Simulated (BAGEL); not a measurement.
**HF/STO-3G (density fitting with qzvpp-jkfit) run of C2H7B (SMILES BCC)**

What is the vertical singlet–triplet gap of C2H7B at HF/STO-3G (density fitting with qzvpp-jkfit)? 

Program for the calculation: BAGEL 1.2.2.

1 further run of the same task is left out (set aside as unsound or not needed).

## 1. The molecule

The species is C2H7B (10 atoms), meant as a singlet with charge 0. SMILES: `BCC`. The coordinates come from a PBE0-D4/def2-TZVP relaxation.

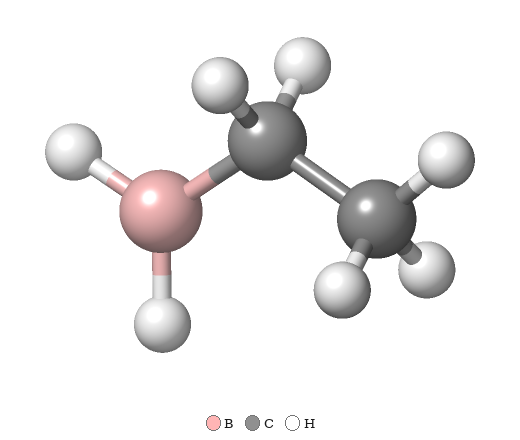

Viewed from a chosen angle; boron pink, carbon grey, hydrogen white.

## 2. A single-point energy at HF/STO-3G (density fitting with qzvpp-jkfit)

The input, job.json:

```json
{ "bagel" : [

{
  "title" : "molecule",
  "basis" : "sto-3g",
  "df_basis" : "qzvpp-jkfit",
  "angstrom" : true,
  "geometry" : [
    { "atom" : "B", "xyz" : [   -0.923200,    0.854800,   -0.729500 ] },
    { "atom" : "C", "xyz" : [    0.421700,    0.293700,   -0.199000 ] },
    { "atom" : "C", "xyz" : [    0.384700,   -0.913600,    0.727600 ] },
    { "atom" : "H", "xyz" : [   -1.979600,    0.366600,   -0.436300 ] },
    { "atom" : "H", "xyz" : [   -0.919600,    1.807100,   -1.458300 ] },
    { "atom" : "H", "xyz" : [    0.950700,    1.138100,    0.271400 ] },
    { "atom" : "H", "xyz" : [    1.046800,    0.094100,   -1.084500 ] },
    { "atom" : "H", "xyz" : [    1.384300,   -1.226700,    1.039300 ] },
    { "atom" : "H", "xyz" : [   -0.190300,   -0.697600,    1.631400 ] },
    { "atom" : "H", "xyz" : [   -0.092300,   -1.767800,    0.240900 ] }
  ]
},
{ "title" : "hf" },
{ "title" : "print", "file" : "orbitals.molden", "orbitals" : true }

]}
```

Run with:

```bash
$ BAGEL_NUM_THREADS=1 BAGEL job.json > job.out
```

Output:

```text
* using 1 threads per process

  ===============================================================
  ===============================================================

  *** Geometry ***

  { "atom" : "B", "xyz" : [     -1.744595,      1.615338,     -1.378555 ] },
  { "atom" : "C", "xyz" : [      0.796898,      0.555013,     -0.376055 ] },
  { "atom" : "C", "xyz" : [      0.726978,     -1.726454,      1.374965 ] },
  { "atom" : "H", "xyz" : [     -3.740902,      0.692774,     -0.824488 ] },
  { "atom" : "H", "xyz" : [     -1.737792,      3.414924,     -2.755788 ] },
  { "atom" : "H", "xyz" : [      1.796563,      2.150697,      0.512872 ] },
  { "atom" : "H", "xyz" : [      1.978165,      0.177823,     -2.049408 ] },
  { "atom" : "H", "xyz" : [      2.615948,     -2.318127,      1.963992 ] },
  { "atom" : "H", "xyz" : [     -0.359615,     -1.318273,      3.082899 ] },
  { "atom" : "H", "xyz" : [     -0.174422,     -3.340658,      0.455235 ] },

  Number of auxiliary basis functions:      351

  Since a DF basis is specified, we compute 2- and 3-index integrals:
    o Being stored without compression. Storage requirement is 0.001 GB

  Number of basis functions:       22
  Number of electrons      :       24

    * METHOD: MOLECULE                             0.08

  *** RHF ***

  === Nuclear Repulsion ===
    68.8192872393

      * DIIS with orbital gradients will be used.

  === RHF iteration (sto-3g) ===
      0       -103.21151937          0.01115443           0.00
      1       -103.24049133          0.00273930           0.00
      2       -103.24233013          0.00031593           0.00
      3       -103.24235025          0.00004192           0.00
      4       -103.24235060          0.00001258           0.00
      5       -103.24235063          0.00000139           0.00
      6       -103.24235063          0.00000030           0.00
      7       -103.24235063          0.00000006           0.00
      8       -103.24235063          0.00000001           0.00
      9       -103.24235063          0.00000000           0.00
    * SCF iteration converged.

    * Permanent dipole moment:
           (   -0.143997,     0.008633,    -0.016728) a.u.

    * METHOD: HF                                   0.08

    * METHOD: PRINT                                0.00

  ===============================================================
```

Wall time 0.32 s (1 thread of Arm Neoverse V1, shared host).

## 3. The triplet, same level

The input, hf.json:

```json
{ "bagel": [

{
  "title": "molecule",
  "basis": "sto-3g",
  "df_basis": "qzvpp-jkfit",
  "angstrom": true,
  "geometry": [
    { "atom": "B", "xyz": [      -0.923200,       0.854800,      -0.729500 ] },
    { "atom": "C", "xyz": [       0.421700,       0.293700,      -0.199000 ] },
    { "atom": "C", "xyz": [       0.384700,      -0.913600,       0.727600 ] },
    { "atom": "H", "xyz": [      -1.979600,       0.366600,      -0.436300 ] },
    { "atom": "H", "xyz": [      -0.919600,       1.807100,      -1.458300 ] },
    { "atom": "H", "xyz": [       0.950700,       1.138100,       0.271400 ] },
    { "atom": "H", "xyz": [       1.046800,       0.094100,      -1.084500 ] },
    { "atom": "H", "xyz": [       1.384300,      -1.226700,       1.039300 ] },
    { "atom": "H", "xyz": [      -0.190300,      -0.697600,       1.631400 ] },
    { "atom": "H", "xyz": [      -0.092300,      -1.767800,       0.240900 ] }
  ]
},

{ "title": "uhf", "nopen": 2 },

{ "title": "print", "file": "orbitals.molden", "orbitals": true }

]}
```

Run with:

```bash
$ BAGEL_NUM_THREADS=1 BAGEL hf.json > hf.out
```

Output:

```text
* using 1 threads per process

  ===============================================================
  ===============================================================

  *** Geometry ***

  { "atom" : "B", "xyz" : [     -1.744595,      1.615338,     -1.378555 ] },
  { "atom" : "C", "xyz" : [      0.796898,      0.555013,     -0.376055 ] },
  { "atom" : "C", "xyz" : [      0.726978,     -1.726454,      1.374965 ] },
  { "atom" : "H", "xyz" : [     -3.740902,      0.692774,     -0.824488 ] },
  { "atom" : "H", "xyz" : [     -1.737792,      3.414924,     -2.755788 ] },
  { "atom" : "H", "xyz" : [      1.796563,      2.150697,      0.512872 ] },
  { "atom" : "H", "xyz" : [      1.978165,      0.177823,     -2.049408 ] },
  { "atom" : "H", "xyz" : [      2.615948,     -2.318127,      1.963992 ] },
  { "atom" : "H", "xyz" : [     -0.359615,     -1.318273,      3.082899 ] },
  { "atom" : "H", "xyz" : [     -0.174422,     -3.340658,      0.455235 ] },

  Number of auxiliary basis functions:      351

  Since a DF basis is specified, we compute 2- and 3-index integrals:
    o Being stored without compression. Storage requirement is 0.001 GB

  Number of basis functions:       22
  Number of electrons      :       24

    * METHOD: MOLECULE                             0.08

  *** Open-shell HF ***

  === Nuclear Repulsion ===
    68.8192872393

      * DIIS with orbital gradients will be used.

  === UHF iteration (sto-3g) ===
      0       -102.92642268          0.03125552           0.01
      1       -102.98202695          0.00954373           0.01
      2       -102.98799336          0.00392659           0.01
      3       -102.98935691          0.00166101           0.01
      4       -102.98970780          0.00061086           0.01
      5       -102.98980881          0.00034117           0.01
      6       -102.98985380          0.00020990           0.01
      7       -102.98987021          0.00017390           0.01
      8       -102.98988561          0.00014491           0.01
      9       -102.98991586          0.00004812           0.01
     10       -102.98991772          0.00002209           0.01
     11       -102.98991829          0.00001109           0.01
     12       -102.98991845          0.00000525           0.01
     13       -102.98991847          0.00000181           0.01
     14       -102.98991847          0.00000073           0.01
     15       -102.98991847          0.00000037           0.01
     16       -102.98991847          0.00000026           0.01
     17       -102.98991847          0.00000020           0.01
     18       -102.98991847          0.00000014           0.01
     19       -102.98991847          0.00000005           0.01
     20       -102.98991847          0.00000004           0.01
     21       -102.98991847          0.00000002           0.01
     22       -102.98991847          0.00000000           0.01
    * SCF iteration converged.

    * S^2 (UHF) is 2.0079

    * Permanent dipole moment:
           (   -1.080477,     0.620334,    -0.555712) a.u.

    * METHOD: UHF                                  0.21

    * METHOD: PRINT                                0.00

  ===============================================================
```

Wall time 0.44 s (1 thread of Arm Neoverse V1, shared host).

## 4. Results

At HF/STO-3G (density fitting with qzvpp-jkfit):

```
                                        quantity          value
                           singlet: total energy  -103.24235 Eh
                          singlet: dipole moment         0.37 D
                            singlet: HOMO energy      -11.07 eV
                            singlet: LUMO energy        7.00 eV
                          singlet: HOMO–LUMO gap       18.07 eV
                           triplet: total energy  -102.98992 Eh
                          triplet: dipole moment         3.47 D
                                   triplet: ⟨S²⟩          2.008
vertical energy of the triplet above the singlet       6.869 eV
```

At this shape the triplet lies 6.87 eV (663 kJ/mol) above the singlet. In a minimal basis such a difference can be off by several eV, whatever the method.
